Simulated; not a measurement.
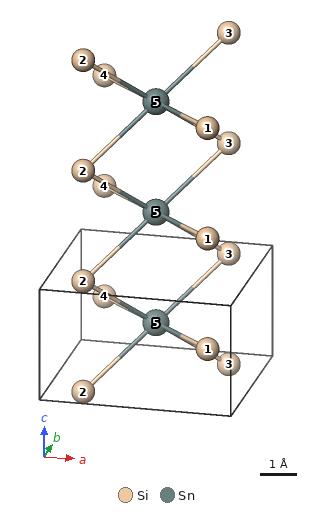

Crystalline Si4Sn (a generated structure, set up in Cmmm), before the relaxation. A ball-and-stick model of the cell of the calculation, repeated 1 × 1 × 3 with one cell outlined, seen from a free direction.

All numbers below come from DFT PBE, scalar-relativistic, plane waves, PAW.

Input
```yaml
crystal:
  lattice:
    - [3.8567779636, -4.0862646363, 0.0]
    - [3.8567779636, 4.0862646363, 0.0]
    - [0.0, 0.0, 3.2885530056]
  atoms:
    - { symbol: Si, position: [0.8441440919, 0.1558559081, 0.5] }
    - { symbol: Si, position: [0.1876051487, 0.1876051487, 0.0] }
    - { symbol: Si, position: [0.8123948513, 0.8123948513, 0.0] }
    - { symbol: Si, position: [0.1558559081, 0.8441440919, 0.5] }
    - { symbol: Sn, position: [0.5, 0.5, 0.5] }
basis:
  ecutwfc: 420
kpoints:
  mp_grid: { grid: [8, 8, 12] }
hamiltonian:
  xc: pbe
scf:
  occupations: { method: gaussian, width: 0.1 }
output:
  forces: true
  stress: true
  eigenvalues: true
  write_density: true
  write_potential: true
  elf: true
  volumetric_format: npy
relax:
  adjacent_minimum: "off"
  f_tol: 0.01
  max_steps: 80
  cell: { stress_tol: 0.05 }
```

Launched with:
```bash
dft run input.yaml --threads 1 --pin off --max-ram 2560MiB --backend cpu --events-out ev --progress --plain --runs-dir out
```

**Where does the relaxation end?**

The largest moves relative to the cell, 0.020 Å, are those of Si2 and Si3. Si2 goes along [−1 −1 0]. Sn stays in place. Cell: a = b 5.619 → 5.612 Å (−0.1 %), c 3.289 → 3.294 Å (+0.2 %), γ 93.3° → 94.1°. Volume −0.2 %. Some distances before and after: Si1–Si4 2.547 → 2.582 Å, Si1–Si2 2.534 → 2.526 Å, Si1–Sn5 2.813 → 2.818 Å. The space group stays Cmmm (No. 65). Over 4 accepted moves (5 points after the start) the energy falls by 7.0 meV per cell of the calculation. Largest force component: 0.17 eV/Å at the start, 0.0025 eV/Å at the end. Pressure: −0.25 GPa at the start and 0.00 GPa at the end. The SCF was repeated once at an unchanged geometry on a basis and grid sized afresh for the cell, which shifted the energy by less than 0.05 meV per cell of the calculation at most.

Final geometry:

```
CELL_PARAMETERS angstrom
3.82229 -4.10931 0.00000
3.82229 4.10931 0.00000
0.00000 0.00000 3.29434
ATOMIC_POSITIONS crystal
Si 0.84293 0.15707 0.50000
Si 0.18503 0.18503 0.00000
Si 0.81497 0.81497 0.00000
Si 0.15707 0.84293 0.50000
Sn 0.50000 0.50000 0.50000
```

The end point in the same view:

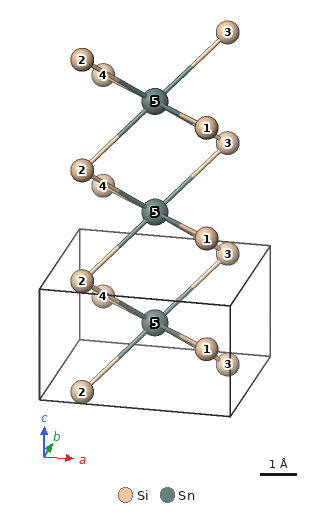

The PBE cell relaxation behind this (5 atoms in its input) took 1.8 min (wall time) on one thread of Intel Xeon at 2.7 GHz, with a peak memory of 0.58 GiB. The host was shared with other jobs. The program was a development build.
